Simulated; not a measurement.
# Electrostatic potential of Ba/Cu(110)

A slab of Ba/Cu(110) between vacuum on both sides (PBE, 6 × 6 k-points in the plane). The curve is the electrostatic potential energy of an electron, averaged over planes parallel to the surface; zero is the Fermi level.

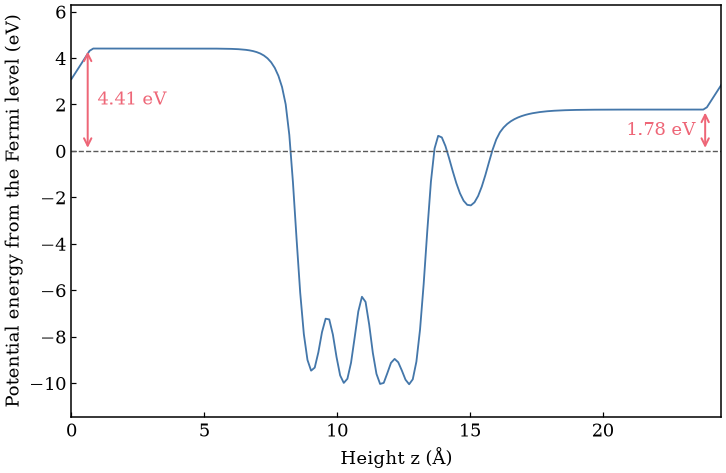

Away from the slab the potential is flat, and its height above the Fermi level is the work function: 1.78 eV on the upper face and 4.41 eV on the lower one. The difference of 2.63 eV is the step that the slab's dipole makes between its two sides. The kink at the cell's edge is the counter-step of the dipole correction. There is one Ba atom to 36.9 Å² of surface. Ba sits on the upper face alone, in hollows; whether it would rather sit elsewhere isn't told here. The lower face is bare. Near the atoms the curve depends on how their cores are smoothed; only its flat parts count here. With so few layers the work function can still change by about a tenth of an eV as the slab grows.

Values given without a source come from calculations.

Measured cost: 9.1 min on 4 threads of Intel Xeon Platinum 8488C (Sapphire Rapids), shared host (relaxation of atoms and DOS, PBE, BaCu16, 17 atoms, k-mesh 6×6×1, cutoff 420 eV).
